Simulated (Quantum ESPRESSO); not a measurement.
# Hf (P6_3/mmc): coupling and resistivity with EPW, part 3 of 4

Aim: the electron–phonon coupling and the phonon-limited resistivity of Hf (P6_3/mmc), by Wannier interpolation to fine meshes.

Quantum ESPRESSO 7.5; DFT LDA, scalar-relativistic, plane waves, PseudoDojo 0.4.1 norm-conserving pseudopotentials.

So far, electron-phonon coupling constant: step 8 (coupling and Tc: fine k 16×16×8, q 8×8×4, width 0.15 eV …) 0.674. Also resistivity at 300 K (μΩ cm): step 9 (resistivity: fine k 20×20×10, q 10×10×5, adaptive width …) 29.6.

**10. Coupling and Tc, input with a fault, fine q mesh 14×14×8, fine mesh 14×14×8**

A variant of the settings follows.

The input, bad.in:

```
--
 &inputepw
    prefix='x',
    outdir='./tmp',
    dvscf_dir='./save',
    elph=.true.,
    etf_mem=1,
    nbndsub=18,
    bands_skipped='exclude_bands = 1-8',
    use_ws=.true.,
    vme='wannier',
    asr_typ='crystal',
    nk1=9,
    nk2=9,
    nk3=6,
    nq1=3,
    nq2=3,
    nq3=2,
    amass(1)=178.49,
    epwwrite=.false.,
    epwread=.true.,
    wannierize=.false.,
    nkf1=14,
    nkf2=14,
    nkf3=8,
    nqf1=14,
    nqf2=14,
    nqf3=8,
    mp_mesh_k=.true.,
    ephwrite=.true.,
    eliashberg=.true.,
    liso=.true.,
    limag=.true.,
    tc_linear=.true.,
    tc_linear_solver='lapack',
    fsthick=0.4,
    degaussw=0.6,
    degaussq=0.5,
    nqstep=500,
    muc=0.13,
    wscut=0.3,
    nsiter=500,
    nstemp=7,
    temps=0.5 1.0 2.0 4.0 8.0 16.0 32.0,
 /
```

The run is started by

```
$ OMP_NUM_THREADS=1 mpirun -n 8 epw.x -nk 8 -in bad.in > bad.out
```

Output:

```text
[banner, memory and clock lines left out]
``:oss/
                           `.+s+.     .+ys--yh+     `./ss+.
                          -sh//yy+`   +yy   +yy    -+h+-oyy
                          -yh- .oyy/.-sh.   .syo-.:sy-  /yh
                 `.-.`    `yh+   -oyyyo.     `/syys:    oys      `.`
               `/+ssys+-` `sh+      `                   oys`   .:osyo`
               -yh- ./syyooyo`                          .sys+/oyo--yh/
               `yy+    .-:-.                             `-/+/:`  -sh-
                /yh.                                              oys
          ``..---hho---------`   .---------..`      `.-----.`    -hd+---.
       `./osmNMMMMMMMMMMMMMMMs. +NNMMMMMMMMNNmh+.   yNMMMMMNm-  oNMMMMMNmo++:`
       +sy--/sdMMMhyyyyyyyNMMh- .oyNMMmyyyyyhNMMm+` -yMMMdyyo:` .oyyNMMNhs+syy`
       -yy/   /MMM+.`-+/``mMMy-   `mMMh:`````.dMMN:` `MMMy-`-dhhy```mMMy:``+hs
        -yy+` /MMMo:-mMM+`-oo/.    mMMh:     `dMMN/`  dMMm:`dMMMMy..MMMo-.+yo`
         .sys`/MMMMNNMMMs-         mMMmyooooymMMNo:   oMMM/sMMMMMM++MMN//oh:
          `sh+/MMMhyyMMMs- `-`     mMMMMMMMMMNmy+-`   -MMMhMMMsmMMmdMMd/yy+
    `-/+++oyy-/MMM+.`/hh/.`mNm:`   mMMd+/////:-.`      NMMMMMd/:NMMMMMy:/yyo/:.`
   +os+//:-..-oMMMo:--:::-/MMMo. .-mMMd+---`           hMMMMN+. oMMMMMo. `-+osyso:`
   syo     `mNMMMMMNNNNNNNNMMMo.oNNMMMMMNNNN:`         +MMMMs:`  dMMMN/`     ``:syo
   /yh`     :syyyyyyyyyyyyyyyy+.`+syyyyyyyyo:`         .oyys:`   .oyys:`        +yh
   -yh-        ````````````````    `````````              ``        ``          oys
   -+h/------------------------::::::::://////++++++++++++++++++++++///////::::/yd:
   shdddddddddddddddddddddddddddddhhhhhhhhyyyyyssssssssssssssssyyyyyyyhhhhhhhddddh`
 Lee, H., Poncé, S., Bushick, K., Hajinazar, S., Lafuente-Bartolome, J.,Leveillee, J.,
    Lian, C., Lihm, J., Macheda, F., Mori, H., Paudyal, H., Sio, W., Tiwari, S.,
 Zacharias, M., Zhang, X., Bonini, N., Kioupakis, E., Margine, E.R., and Giustino F.,
                                                     npj Comput Mater 9, 156 (2023)
     Program EPW v.6.0
 %%%%%%%%%%%%%%%%%%%%%%%%%%%%%%%%%%%%%%%%%%%%%%%%%%%%%%%%%%%%%%%%%%%%%%%%%%%%%%
     Error in routine readin (1):
      degaussw too close to fsthick
 %%%%%%%%%%%%%%%%%%%%%%%%%%%%%%%%%%%%%%%%%%%%%%%%%%%%%%%%%%%%%%%%%%%%%%%%%%%%%%
     stopping ...
MPI_ABORT was invoked on rank 0 in communicator MPI_COMM_WORLD
  Proc: [[45716,1],0]
  Errorcode: 1
You may or may not see output from other processes, depending on
exactly when Open MPI kills them.
prterun has exited due to process rank 0 with PID 0 on node (host) calling
"abort". This may have caused other processes in the application to be
terminated by signals sent by prterun (as reported here).
```

Elapsed: 0.48 s, on 8 MPI ranks of Arm Neoverse V2, shared host.

The program refused the input before any cycle.

The program's message: “Error in routine readin (1): degaussw too close to fsthick”

The fault put into the input: a delta width larger than the window.

**11. Resistivity: fine k 26×26×14, q 13×13×7, adaptive width, window 0.32 eV**

At these temperatures only states within a few k_B T of the Fermi level carry current, so the mesh must be dense; it is refined.

The input, bte-2.in:

```
--
 &inputepw
    prefix='x',
    outdir='./tmp',
    dvscf_dir='./save',
    elph=.true.,
    etf_mem=1,
    nbndsub=18,
    bands_skipped='exclude_bands = 1-8',
    use_ws=.true.,
    vme='wannier',
    asr_typ='crystal',
    nk1=9,
    nk2=9,
    nk3=6,
    nq1=3,
    nq2=3,
    nq3=2,
    amass(1)=178.49,
    epwwrite=.false.,
    epwread=.true.,
    wannierize=.false.,
    nkf1=26,
    nkf2=26,
    nkf3=14,
    nqf1=13,
    nqf2=13,
    nqf3=7,
    mp_mesh_k=.true.,
    scattering=.true.,
    iterative_bte=.true.,
    epmatkqread=.false.,
    assume_metal=.true.,
    int_mob=.false.,
    carrier=.false.,
    ngaussw=-99,
    mob_maxiter=200,
    broyden_beta=0.7,
    fsthick=0.32,
    degaussw=0.0,
    nstemp=6,
    temps=150 200 273 300 400 500,
    restart=.false.,
    selecqread=.false.,
 /
```

The run is started by

```
$ OMP_NUM_THREADS=1 mpirun -n 8 epw.x -nk 8 -in bte-2.in > bte-2.out
```

Output:

```text
[banners, grids, parts of the stress and lines that vanish by symmetry left out]
[the first part of the log is left out]
     =============================================================================================
     Start solving iterative Boltzmann Transport Equation
     =============================================================================================
     Iteration number:         1
     =============================================================================================
       Temp     Fermi        DOS        Population SR                 Conductivity
        [K]      [eV]    [states/Ry] [carriers per cell]               [Ohm.cm]^-1
     =============================================================================================
      150.000  15.7231   0.17745E+02  -0.17764E-14    0.659960E+05   -0.122607E-02    0.000000E+00
                                       0.16657E-14   -0.122607E-02    0.659960E+05    0.106661E-17
                                       0.00000E+00    0.000000E+00    0.248374E-18    0.377067E+05
      200.000  15.7228   0.15985E+02  -0.26680E-14    0.476964E+05   -0.886099E-03    0.000000E+00
                                       0.33227E-15   -0.886099E-03    0.476964E+05    0.141023E-17
                                       0.00000E+00    0.000000E+00    0.200705E-18    0.306902E+05
      273.000  15.7219   0.10581E+02   0.89078E-15    0.337342E+05   -0.626709E-03    0.000000E+00
                                      -0.77742E-15   -0.626709E-03    0.337342E+05    0.233455E-17
                                       0.00000E+00    0.000000E+00    0.150193E-18    0.239008E+05
      300.000  15.7216   0.81953E+01   0.31138E-14    0.304084E+05   -0.564923E-03    0.000000E+00
                                       0.11060E-15   -0.564923E-03    0.304084E+05    0.279645E-18
                                       0.00000E+00    0.000000E+00    0.125790E-17    0.220589E+05
      400.000  15.7198   0.21373E+01  -0.45016E-15    0.222711E+05   -0.413749E-03    0.000000E+00
                                       0.16685E-15   -0.413749E-03    0.222711E+05    0.106063E-17
                                       0.00000E+00    0.000000E+00   -0.220277E-18    0.170863E+05
      500.000  15.7175   0.30943E+01  -0.17347E-17    0.176364E+05   -0.327646E-03    0.000000E+00
                                      -0.28540E-16   -0.327646E-03    0.176364E+05    0.784866E-18
                                       0.00000E+00    0.000000E+00   -0.677640E-19    0.138901E+05
                                                      0.659960E+05    Max error
     [...]
     Iteration number:        19
     =============================================================================================
       Temp     Fermi        DOS        Population SR                 Conductivity
        [K]      [eV]    [states/Ry] [carriers per cell]               [Ohm.cm]^-1
     =============================================================================================
      150.000  15.7231   0.17745E+02   0.86736E-18    0.665022E+05   -0.123547E-02    0.000000E+00
                                      -0.61036E-15   -0.123547E-02    0.665022E+05    0.699481E-18
                                       0.00000E+00    0.000000E+00    0.189011E-18    0.381261E+05
      200.000  15.7228   0.15985E+02   0.97700E-14    0.480811E+05   -0.893246E-03    0.000000E+00
[...]
273.000  15.7219   0.10581E+02   0.44582E-15    0.340283E+05   -0.632174E-03    0.000000E+00
[...]
0.00000E+00    0.000000E+00    0.123498E-17    0.241366E+05
      300.000  15.7216   0.81953E+01  -0.44409E-15    0.306806E+05   -0.569980E-03    0.000000E+00
                                      -0.55998E-16   -0.569980E-03    0.306806E+05    0.133353E-17
                                       0.00000E+00    0.000000E+00    0.994206E-19    0.222706E+05
      400.000  15.7198   0.21373E+01   0.31104E-14    0.224879E+05   -0.417777E-03    0.000000E+00
                                      -0.72097E-15   -0.417777E-03    0.224879E+05    0.108299E-17
                                       0.00000E+00    0.000000E+00    0.327749E-19    0.172367E+05
      500.000  15.7175   0.30943E+01   0.44712E-15    0.178202E+05   -0.331062E-03    0.000000E+00
                                       0.55595E-16   -0.331062E-03    0.178202E+05    0.649030E-18
                                       0.00000E+00    0.000000E+00   -0.919559E-19    0.140050E+05
                                                      0.694155E-06    Max error
```

Wall time 5.1 min (8 MPI ranks).

Numbers from this step:

| Item | Value |
| --- | --- |
| iterations | 19 |
| resistivity at 300 K | 36.70 μΩ cm |

Resistivity, by row:

| T (K) | rho_xx (μΩ cm) | rho_yy | rho_zz | relaxation-time approximation, mean of the axes (μΩ cm) |
| --- | --- | --- | --- | --- |
| 150 | 15.04 | 15.04 | 26.23 | 17.94 |
| 200 | 20.8 | 20.8 | 32.24 | 23.54 |
| 273 | 29.39 | 29.39 | 41.43 | 31.93 |
| 300 | 32.59 | 32.59 | 44.9 | 35.07 |
| 400 | 44.47 | 44.47 | 58.02 | 46.75 |
| 500 | 56.12 | 56.12 | 71.4 | 58.37 |

ρ(300 K) = 36.7 μΩ cm, mean of the axes, against 29.6 before (+24 %); the relaxation-time start gave 35.1. The largest adaptive width printed is 0.27 eV, against a window of 0.32 eV outside which no state is counted.

**12. Coupling and Tc: fine k 26×26×14, q 13×13×7, width 0.1 eV, window 0.41 eV**

The sum is repeated with other meshes, delta width and window to test it.

The input, a2f-2.in:

```
--
 &inputepw
    prefix='x',
    outdir='./tmp',
    dvscf_dir='./save',
    elph=.true.,
    etf_mem=1,
    nbndsub=18,
    bands_skipped='exclude_bands = 1-8',
    use_ws=.true.,
    vme='wannier',
    asr_typ='crystal',
    nk1=9,
    nk2=9,
    nk3=6,
    nq1=3,
    nq2=3,
    nq3=2,
    amass(1)=178.49,
    epwwrite=.false.,
    epwread=.true.,
    wannierize=.false.,
    nkf1=26,
    nkf2=26,
    nkf3=14,
    nqf1=13,
    nqf2=13,
    nqf3=7,
    mp_mesh_k=.true.,
    ephwrite=.true.,
    eliashberg=.true.,
    liso=.true.,
    limag=.true.,
    tc_linear=.true.,
    tc_linear_solver='lapack',
    fsthick=0.41,
    degaussw=0.1,
    degaussq=0.5,
    nqstep=500,
    muc=0.13,
    wscut=0.3,
    nsiter=500,
    nstemp=7,
    temps=0.5 1.0 2.0 4.0 8.0 16.0 32.0,
 /
```

The run is started by

```
$ OMP_NUM_THREADS=1 mpirun -n 8 epw.x -nk 8 -in a2f-2.in > a2f-2.out
```

Output:

```text
[the first part of the log is left out]
            Electron smearing (eV) =    0.100000000000000D+00
                 Fermi window (eV) =    0.410000000000000D+00
     Finish writing .ephmat files
     ===================================================================
     Memory usage:  VmHWM =       138Mb
                   VmPeak =       607Mb
     ===================================================================
     Finish writing dos file x.dos
     Finish writing phdos files x.phdos and x.phdos_proj
     ===================================================================
     Solve isotropic Eliashberg equations
     ===================================================================
     Finish reading freq file
                  Fermi level (eV) =     1.5723948602E+01
     DOS(states/spin/eV/Unit Cell) =     7.0464232758E-01
            Electron smearing (eV) =     1.0000000000E-01
                 Fermi window (eV) =     4.1000000000E-01
     Nr irreducible k-points within the Fermi shell =       323 out of       560
           2 bands within the Fermi window
     Finish reading egnv file
     Max nr of q-points =       736
     Finish reading ikmap files
     Start reading .ephmat files
     Finish reading .ephmat files
     a2f file is not found to estimate initial gap: calculating a2f files
     Finish reading a2f file
     Electron-phonon coupling strength =    0.5530288
     Estimated Tc using McMillan expression =   1.4461 K for muc =   0.1300
     Estimated Tc using Allen-Dynes modified McMillan expression =   1.4781 K
     Estimated Tc using SISSO machine learning model =   1.4789 K
     Estimated w_log =  10.6714 meV
     Estimated BCS superconducting gap using McMillan Tc =   0.2193 meV
     WARNING WARNING WARNING
     The code may crash since tempsmax =   32.000 K is larger than McMillan Tc =     1.446 K
     Start: Solving (isotropic) linearized Eliashberg equation with solver = lapack
     For the first Temp.    0.50  K
       Total number of frequency points nsiw(     1) =   1108
       Cutoff frequency wscut =     0.3001
     Superconducting transition temp. Tc is the one which has Max. eigenvalue close to 1
      -----------------------------------------------------------------
             Temp.       Max.         nsiw     wscut    Nr. of iters
             (K)       eigenvalue    (itemp)   (eV)      to Converge
      -----------------------------------------------------------------
             0.50      1.6188674     1108      0.3001        1
             1.00      1.3346009      554      0.3002        1
             2.00      1.0536865      277      0.3005        1
             4.00      0.7780833      139      0.3021        1
             8.00      0.5109248       69      0.3010        1
            16.00      0.2671900       35      0.3075        1
            32.00      0.0918791       17      0.3032        1
      -----------------------------------------------------------------
     Finish: Solving (isotropic) linearized Eliashberg equation
```

Elapsed: 6.7 min, on 8 MPI ranks.

This step gave:

| Item | Value |
| --- | --- |
| electron-phonon coupling constant | 0.5530 |
| logarithmic mean frequency weighted by the coupling | 10.67 meV |
| density of states at the Fermi level | 0.7046 states/eV a spin and cell |
| Fermi level on the fine mesh | 15.72 eV |

The a2F by phonon energy; read off at these points:

| phonon energy (meV) | a2F |
| --- | --- |
| 1.0 | 2.2e-4 |
| 2.0 | 0.00609 |
| 3.0 | 0.00773 |
| 4.0 | 0.0156 |
| 5.0 | 0.0222 |
| 6.0 | 0.0431 |
| 7.0 | 0.106 |
| 8.0 | 0.304 |
| 8.7 | 0.393 |
| 9.0 | 0.365 |
| 10.0 | 0.272 |
| 11.0 | 0.179 |
| 12.0 | 0.138 |
| 13.0 | 0.145 |
| 14.0 | 0.221 |
| 15.0 | 0.326 |
| 15.3 | 0.344 |
| 16.0 | 0.285 |
| 17.0 | 0.253 |
| 18.0 | 0.257 |
| 19.0 | 0.192 |
| 20.0 | 0.0185 |
| 21.0 | 1.5e-4 |

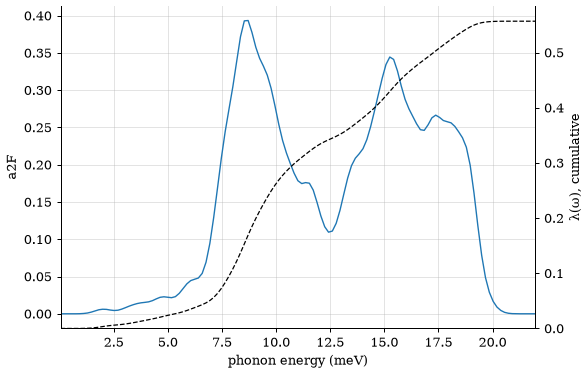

A2F against phonon energy. The dashed line is the running λ.

Tc lies where the eigenvalue is 1; mu* = 0.13. Eigenvalue against temperature:

| T (K) | largest eigenvalue of the linearised gap equation |
| --- | --- |
| 0.5 | 1.619 |
| 1 | 1.335 |
| 2 | 1.054 |
| 4 | 0.7781 |
| 8 | 0.5109 |
| 16 | 0.2672 |
| 32 | 0.09188 |

λ = 0.553 and ħω_log = 10.7 meV, against 0.674 and 10.8 with fine k 16×16×8, q 8×8×4, width 0.15 eV (-18 % in λ). The eigenvalue passes 1 near 2.3 K.

[end of part 3 of 4]

[The logs of pw.x and epw.x are selected lines.]

[Logs are printed without paths, hosts, clocks, repeated set-up lines and the standing remarks that a program may print on its own settings, such as how far it seeks lower states.]

[Hosts, paths, dates, database ids (printed as entryN), source tags and the programs' standing remarks are cut or masked in the printed files.]
